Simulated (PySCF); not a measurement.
Consider C$_{6}$H$_{8}$NS (doublet).

The calculation's input:

```
{"job": {"kind": "epr", "basis": "pcH-1"}, "charge": 0, "multiplicity": 2}
N      1.362675    -2.699608     0.067907
C      1.082683    -1.543997    -0.168467
C      0.186320    -0.620505     0.680026
C     -1.232201    -0.892507     0.286962
C     -1.742810     0.092497    -0.437771
C     -0.775999     1.221329    -0.620400
C      0.361912     0.872469     0.351779
S      1.980942     1.326427    -0.379832
H      1.454622    -1.001640    -1.054096
H      0.390509    -0.850744     1.728151
H     -1.706814    -1.822428     0.542912
H     -2.728775     0.122433    -0.865965
H     -1.219401     2.192810    -0.399039
H     -0.416899     1.253328    -1.653775
H      0.269247     1.456276     1.270503
H      2.726392     0.902805     0.639694
```

Launched as:

```sh
OMP_NUM_THREADS=1 python probes_run.py task.json out
```

Geometry: GFN2-xTB.

The calculation used UKS B3LYP, pcH-1 on C H N S, non-relativistic, mean-field spin-orbit, GIAO in PySCF.

### Predict the electron density, electron localisation function and spin density between the atoms.

C–C (1.33 Å): the density is about 2.4 e/Å³ at the midpoint; the ELF peaks at about 0.95 between the atoms: a multiple bond.
C–H (1.07 Å): ρ at the midpoint is about 2.1 e/Å³; the ELF climbs to about 1 towards the hydrogen, as it does in any bond to H (an ordinary covalent bond to hydrogen).
C–C (1.50 Å): ρ at the midpoint is about 1.7 e/Å³; the ELF peaks at about 0.95 between the atoms: a covalent bond.
The unpaired spin (1 electron) lies mostly on N1 (about 0.8), C3 (about 0.1) and H9 (about 0.1), in electrons by Hirshfeld's partition.

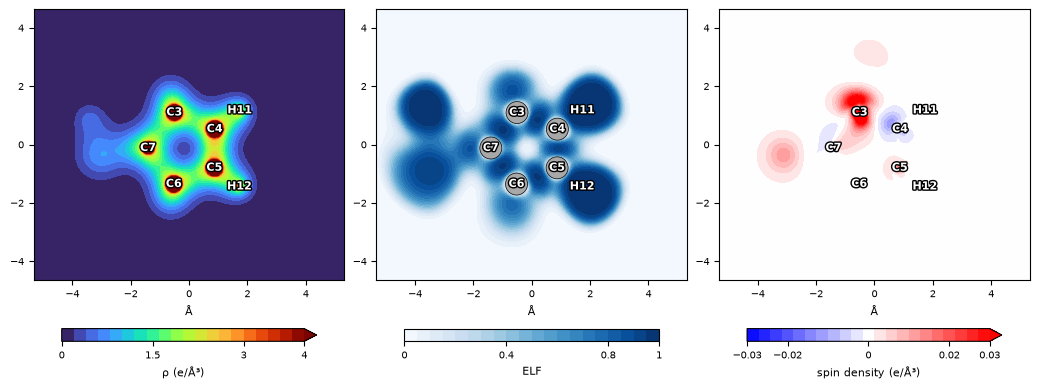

Computed electron density, electron localisation function and spin density on the plane of atoms C5, C4 and H11, in this order. Grey discs cover the atomic cores in the ELF map. 

Timing: the PySCF run behind this (16 atoms in its input) took 87 s on one thread of Arm Neoverse V2, with a peak memory of 0.97 GiB. The host was shared, so the time is rough.
